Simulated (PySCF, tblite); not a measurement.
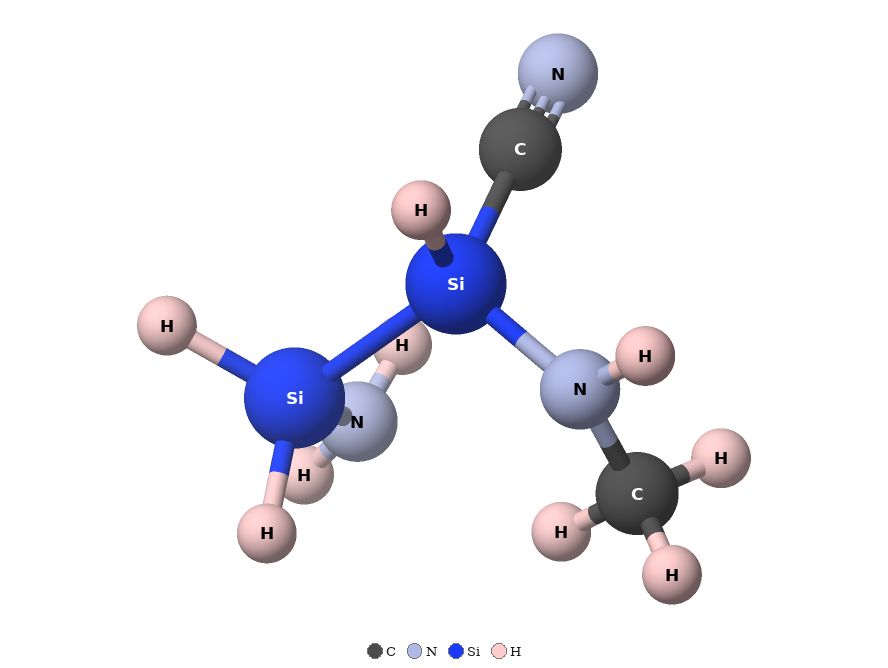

The picture shows a molecular structure as a ball-and-stick model. Double and triple bonds are drawn as two and three sticks.

Computed geometry: GFN2-xTB optimisation. A GFN2-xTB frequency run at this geometry shows a minimum.

Which formula does it have?

Answer. C2H9N3Si2, 16 atoms: 2 carbon, 9 hydrogen, 3 nitrogen and 2 silicon.

What is the point group of this geometry?

Answer. C1.

Name functional groups in it.

Answer. Among them: nitrile, Si–H bond, Si–N bond.

Does it have rings?

Answer. It has no ring.

Write the SMILES.

Answer. CN[Si@@H](C#N)[SiH2]N

The parts below concern this one geometry. Atoms keep their numbers from picture to picture.

Shape

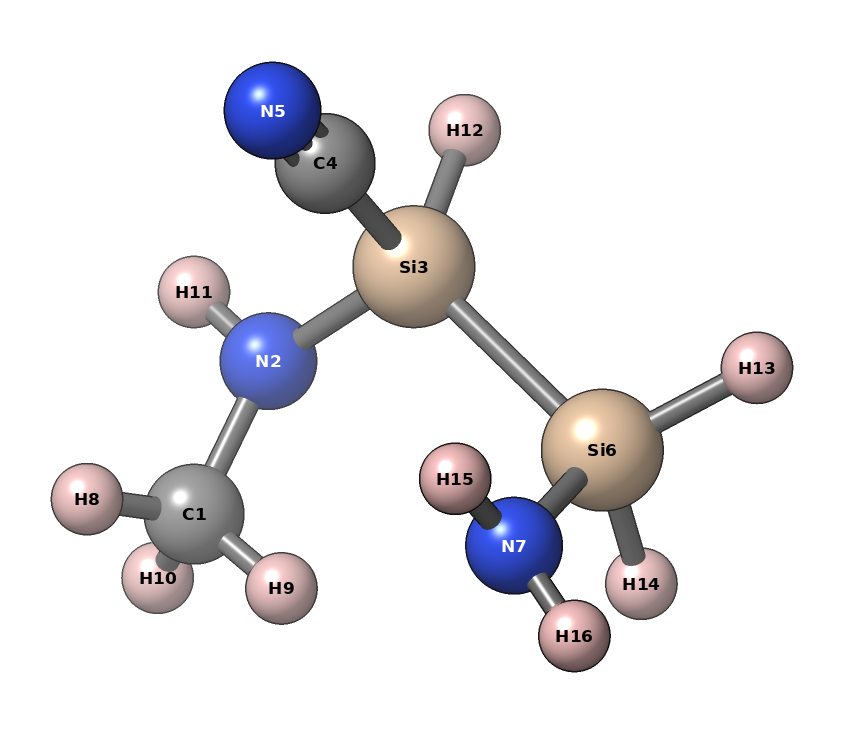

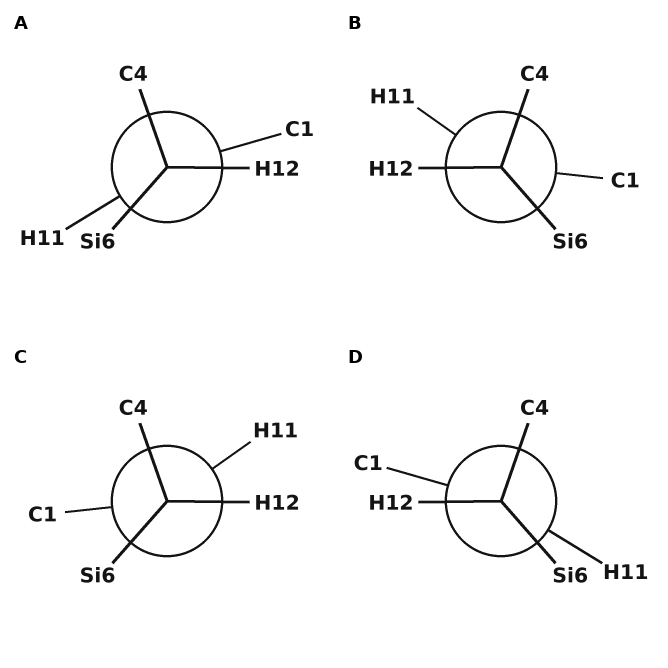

Depth is shown by fading: the farther an atom, the more it takes the colour of the background. Bonds that would overlap in a projection are set slightly apart. A GFN2-xTB frequency run at this geometry shows a minimum.

Which Newman projection shows the view along Si3–N2, with Si3 in front?

Answer. C. The torsion angle Si6–Si3–N2–C1 is 42°, synclinal (gauche).

Charges

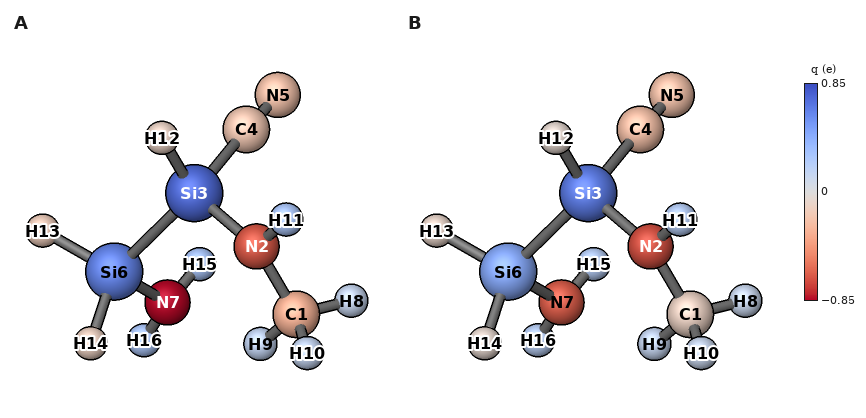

Atomic charges of one calculation by 2 schemes, on one colour scale. A GFN2-xTB frequency run at this geometry shows a minimum. Computed with PBE0/pcSseg-1 (PySCF 2.14.0).

The schemes are IAO, Mulliken. Which panel shows which?

Answer. A IAO, B Mulliken.

List the charges (e), one line for each set of equivalent atoms.

```tsv
atom	IAO	Mulliken
C1	−0.30	−0.11
N2	−0.66	−0.68
Si3	0.72	0.65
C4	−0.18	−0.23
N5	−0.21	−0.22
Si6	0.61	0.44
N7	−0.84	−0.64
H8	0.13	0.11
H9	0.15	0.14
H10	0.14	0.12
H11	0.26	0.21
H12	−0.10	−0.05
H13	−0.14	−0.08
H14	−0.11	−0.06
H15	0.27	0.21
H16	0.27	0.20
```

Quadrupole coupling

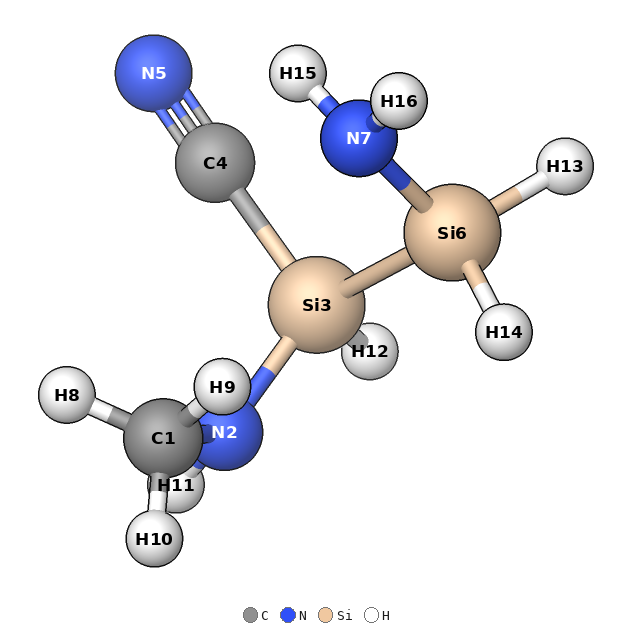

A GFN2-xTB frequency run at this geometry shows a minimum. Electric field gradients from the ground-state density, PBE0/pcSseg-1 (PySCF 2.14.0), non-relativistic apart from any core potentials.

Give the largest field-gradient component, the quadrupole coupling constant and the asymmetry for 14N at N2 (Q = 20.44 mb), 14N at N5 (Q = 20.44 mb), 14N at N7 (Q = 20.44 mb), 2H at H8 (Q = 2.86 mb), 2H at H9 (Q = 2.86 mb).

```
atom  V_zz (a.u.)  e²qQ/h (MHz)     η
  N2       −1.029         −4.94  0.28
  N5       −1.147         −5.51  0.03
  N7       −0.940         −4.51  0.26
  H8        0.294         0.198  0.05
  H9        0.302         0.203  0.09
```

NMR shielding

The questions are on isotropic NMR shieldings of the H atoms. A GFN2-xTB frequency run at this geometry shows a minimum. Method: GIAO PBE0/pcSseg-1 NMR shielding, non-relativistic, gas phase (PySCF 2.14.0).

Give the isotropic NMR shieldings of the H atoms atom by atom.

```json
{"atom": "H8", "σ (ppm)": "28.59"}
{"atom": "H9", "σ (ppm)": "28.57"}
{"atom": "H10", "σ (ppm)": "28.69"}
{"atom": "H11", "σ (ppm)": "31.26"}
{"atom": "H12", "σ (ppm)": "26.79"}
{"atom": "H13", "σ (ppm)": "26.61"}
{"atom": "H14", "σ (ppm)": "26.61"}
{"atom": "H15", "σ (ppm)": "31.38"}
{"atom": "H16", "σ (ppm)": "31.57"}
```

Electronic properties

A GFN2-xTB frequency run at this geometry shows a minimum. Properties computed with PBE0/pcSseg-1, gas phase (PySCF 2.14.0).

Computed properties:

- dipole moment: 3.19 D
- HOMO energy (Kohn–Sham orbital): −7.20 eV
- LUMO energy (Kohn–Sham orbital): −0.78 eV
- HOMO–LUMO gap: 6.42 eV

Mulliken values depend strongly on the basis set and can even reverse the polarity of a bond. The geometry is semi-empirical. Around Si such bond lengths and angles can be off by a tenth of an ångström or more and by several degrees, and values that hang on the shape move with them.

Wall-clock with 16 atoms in the input: PBE0/pcSseg-1 NMR shielding in PySCF, 25 s, on one thread of Arm Neoverse V1. Time covers all that its run computed. The hosts were shared with other jobs, which can slow a run.
